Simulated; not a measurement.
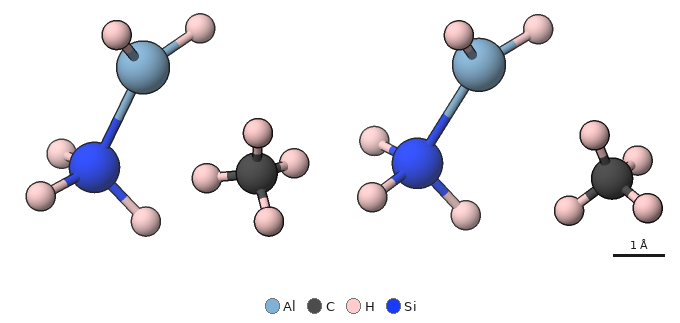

Two geometries of CH₉AlSi, drawn at one scale. One is the start of a relaxation, the other its converged end. Style: ball-and-stick. Shown at a tilt.

Method: UHF/def2-SVP. Settings: collinear spin; force threshold 0.03 eV/Å; at most 50 steps.

Question: Which geometry has the lower energy?

Answer: The right one is the relaxed one. The run was meant to prepare an end point of a later path (reaction) calculation, from a guessed geometry; whether the relaxed structure still is that end point isn't judged here. The largest moves after the best rigid fit, 0.92 Å, are those of H atoms. Largest moves by element: H 0.92 Å, C 0.45 Å, Si 0.44 Å, Al 0.20 Å. Some distances before and after: Al–Si 2.361 → 2.486 Å, H–Si 1.497 → 1.489 Å, C–H 1.084 → 1.091 Å. After 12 accepted moves (14 points after the start) the energy has fallen by 5.01 kcal/mol. Largest force component: 1.5 eV/Å at the start, 0.029 eV/Å at the end. The line search rejected the trial steps at points 4, 13 of the run, counted from 0. The forces were under the threshold at step 6 (counted from 0), but the run went on from there. Cost: 13 s on 2 threads of Arm Neoverse V2, with other jobs on the host, peak memory 0.2 GiB.

Limits of the set-up: the start holds two separate molecules, 2.4 Å apart at their closest, whose relative position is a soft coordinate and is computed without a dispersion correction; Hartree-Fock leaves out electron correlation.
